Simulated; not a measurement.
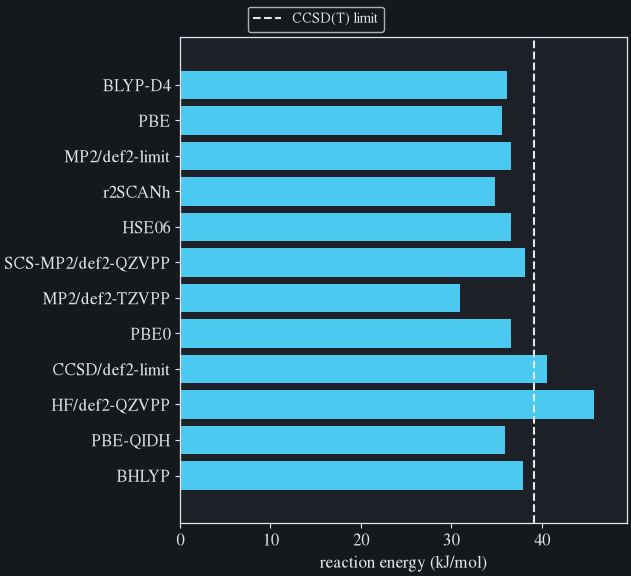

Electronic reaction energy of ZnSiH₃OF ([F][Zn][O][SiH3]) + CH₆BN (CBN) → ZnSiNH₅O ([NH2][Zn][O][SiH3]) + CH₄BF (CBF) (SMILES in brackets) at several levels (functionals in def2-TZVPP unless a basis is named), isolated molecules at PBE0-D4 triple-zeta geometries, minima by their frequencies, no zero-point or thermal terms. The line is frozen-core CCSD(T) at the basis limit (MP2 extrapolated from triple and quadruple zeta, plus CCSD(T) less MP2 in a smaller set). Choice of cores on heavy atoms: Zn/Cu 3s3p. PBE-QIDH holds a correlation term that converges slowly with the basis, so part of the distance to the limit is basis error. No dispersion term is added to PBE, r2SCANh, HSE06, PBE0, PBE-QIDH and BHLYP. The distance of SCS-MP2/def2-QZVPP and MP2/def2-TZVPP to the limit includes basis error. The limit lies 5.6 kJ/mol from CCSD(T)/def2-TZVPP, so the line itself is uncertain by a part of that.

> What do zero-point energy and temperature add?

Zero-point change −7.0 kJ/mol; at 298.15 K and 1 bar the CCSD(T) limit plus thermal terms gives an enthalpy of reaction of 34.5 and a free energy of 26.5 kJ/mol (harmonic PBE0-D4 modes, ideal gas).

> Which level comes closest to the line (CCSD(T) limit), and which misses most?

Closest SCS-MP2/def2-QZVPP (38.2 kJ/mol), against 39.1 kJ/mol; farthest MP2/def2-TZVPP (31.0 kJ/mol).

Note: no scalar relativity up to krypton; one conformer of each flexible molecule.
